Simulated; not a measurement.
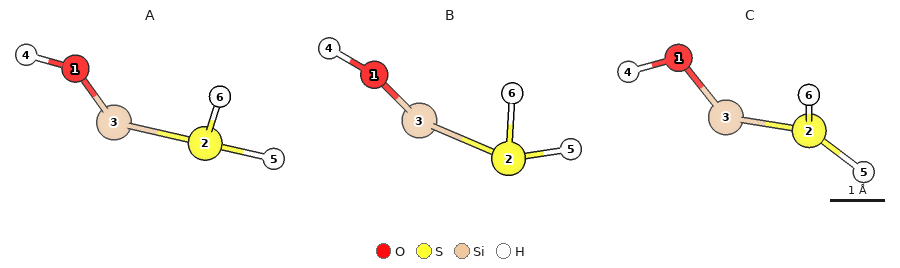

3 geometries from one relaxation of SiH$_{3}$SO (charge +1), in shuffled order. A ball-and-stick model, seen from a free direction.

It is one of the separated reactants of a reaction.

Computed with RKS PBE-D4/def2-SVP. (force threshold 0.03 eV/Å; at most 250 steps)

### Order the frames from highest to lowest energy.

C, A, B. They are steps 0, 3, 12, at +1.615 eV, +0.347 eV relative to the last. After 10 accepted moves (12 points after the start) the energy has fallen by 1.615 eV. The largest force component goes from 4.3 to 0.016 eV/Å. The line search rejected the trial steps at points 7, 11 of the run. The largest move after the best rigid fit is that of S2, 0.61 Å. Largest moves by element: S 0.61 Å, H 0.45 Å, O 0.33 Å, Si 0.27 Å. Near-neighbour distances that change, for instance: S2–Si3 2.039 → 2.582 Å, O1–Si3 1.627 → 1.637 Å, S2–H5 1.360 → 1.369 Å, O1–H4 0.971 → 0.980 Å. Bond angles that change, for instance: H5–S2–H6 125.6° → 94.3°, Si3–S2–H6 119.5° → 96.4°, Si3–O1–H4 109.1° → 129.5°. Groups turn about O1–Si3 by about 40°.

Run time: the run behind this (6 atoms in its input) took 4.7 s of wall time on 2 threads of AMD EPYC 9R45. Launch command: `dft run in.yaml --threads 2 --pin off --events-out ev --progress --plain --max-ram 4352MiB`. The host was shared with other jobs. The program was a development build.
